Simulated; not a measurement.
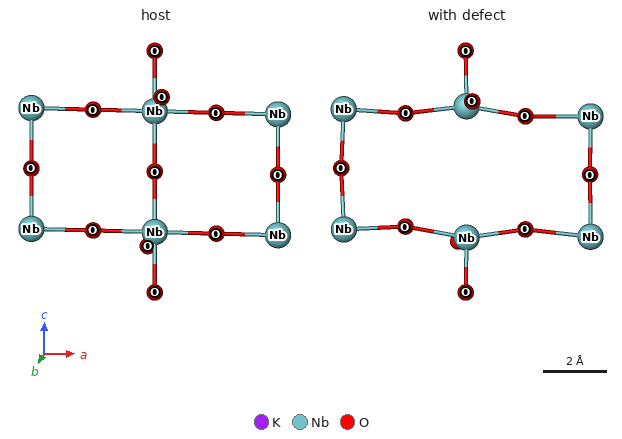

Left: perfect KNbO3. Right: the same region with one point defect, after relaxing the atoms in a supercell of 135 sites. A ball-and-stick model of the atoms within 4.6 Å of one point, in a slice 3.4 Å thick across the line of sight, seen from a free direction.

All numbers below come from DFT, PBEsol, PAW, plane waves. Set-up: plane-wave cutoff 420 eV; k-point mesh 1 × 1 × 1; mesh shifted by (0.25, 0.25, 0.25); collinear spin. Fermi-Dirac smearing of 0.01 eV. A uniform background neutralises the charged cell. The axes drawn are those of the host's conventional cell.

What kind of defect was made?

An oxygen atom is taken out (a vacancy).

The charge state of the cell is +1.

What does the relaxation do around it?

Around the empty O site the host had 2 Nb at 1.99 Å; after relaxation the nearest atoms are 2 Nb at 2.17 Å. Of the host's atoms, a niobium atom moves furthest from its site, by 0.18 Å. The cell's net moment is 0.99 μB.

Limits of the set-up: the cell is charged, on a uniform background, and energies carry no finite-size correction.

Time and hardware: the PBEsol relaxation behind this (134 atoms in its input) took 1.8 min (wall time) on one NVIDIA H100 GPU, with 11 threads of AMD EPYC 7R13. The machine was shared, so the time is rough. The program was a development build.
